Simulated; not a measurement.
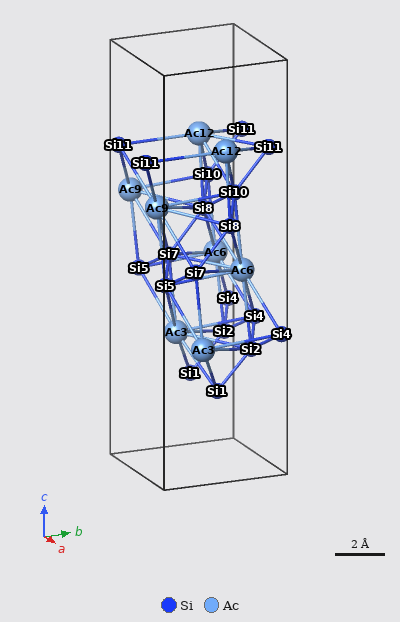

**Figure 1.** The input geometry (ball-and-stick view of the 2 × 1 repeat of the cell, with the vacuum cut short, seen slightly off an axis; atoms are numbered from 1 in the order of the input).

## Run report: AcSi₂, single-point calculation

The run: single-point calculation of AcSi₂ (slab, 12 atoms in the cell). Method and program: DFT, PBE, plane waves, PAW.

Input file:
```yaml
crystal:
  lattice:
    - [4.2185570283, 0.0, 0.0]
    - [-2.1092785142, 5.8828650484, 0.0]
    - [0.0, 0.0, 25.9767411202]
  atoms:
    - { symbol: Si, position: [0.2922618196, 0.5864644868, 0.2976542702] }
    - { symbol: Si, position: [0.416581938, 0.8348260582, 0.3633018851] }
    - { symbol: Ac, position: [0.6914039861, 0.3840109657, 0.3811208435] }
    - { symbol: Si, position: [0.9785162529, 0.9585503803, 0.4005326521] }
    - { symbol: Si, position: [0.1042439314, 0.2086968179, 0.4732091883] }
    - { symbol: Ac, position: [0.3848791416, 0.7693364143, 0.49284374] }
    - { symbol: Si, position: [0.6653805225, 0.3307633439, 0.5078583228] }
    - { symbol: Si, position: [0.7924982889, 0.5838901315, 0.5809849616] }
    - { symbol: Ac, position: [0.073028032, 0.14532079, 0.600879975] }
    - { symbol: Si, position: [0.3562200818, 0.7112368939, 0.6191710046] }
    - { symbol: Si, position: [0.4824958043, 0.9632094845, 0.6903886698] }
    - { symbol: Ac, position: [0.7761480517, 0.5510099344, 0.7022876247] }
basis:
  ecutwfc: 600
  ecutrho_ratio: 5
  ENCUT: 400
kpoints:
  mp_grid: { grid: [9, 6, 1] }
hamiltonian:
  xc: pbe
scf:
  occupations: { method: gaussian, width: 0.1 }
  max_iter: 80
output:
  forces: true
  eigenvalues: true
efield:
  axis: 3
  dipole_correction: true
  ramp_width: 0.04
```

Command:
```bash
dft run input.yaml --threads 2 --pin off --max-ram 5632MiB --backend cpu --events-out ev --progress --plain --runs-dir out
```

Log:
```
Error: YAML parse error: error: line 22 column 3: unknown field `ENCUT`, expected one of ecutwfc, ecutrho_ratio, smooth_cutoff_half_width, xc_grid, low_memory, fft_grid_basis, precision, gaussian, splines
  --> <input>:22:3
   |
20 |   ecutwfc: 600
21 |   ecutrho_ratio: 5
22 |   ENCUT: 400
   |   ^ unknown field `ENCUT`, expected one of ecutwfc, ecutrho_ratio, smooth_cutoff_half_width, xc_grid, low_memory, fft_grid_basis, precision, gaussian, splines
23 | kpoints:
24 |   mp_grid: { grid: [9, 6, 1] }
   |
```

Outcome:

- outcome: refused by the program
- hardware: 2 threads of Arm Neoverse V1, 24 GiB of memory available, shared host

Diagnosis:

The input was spoiled on purpose: a keyword of another program (`basis.ENCUT`). The program refused the input: “YAML parse error: error: line 22 column 3: unknown field `ENCUT`, expected one of ecutwfc, ecutrho_ratio, smooth_cutoff_half_width, xc_grid, low_memory, fft_grid_basis, precision, gaussian, splines --> <input>:22:3 | 20 | ecutwfc: 600 21 | ecutrho_ratio: 5 22 | ENCUT: 400 | ^ unknown field `ENCUT`, expected one of …”

Cost: the run behind this (12 atoms in its input) lasted 0.02 s of wall time on 2 threads of Arm Neoverse V1. The machine was shared, so the time is rough. The program was a development build.
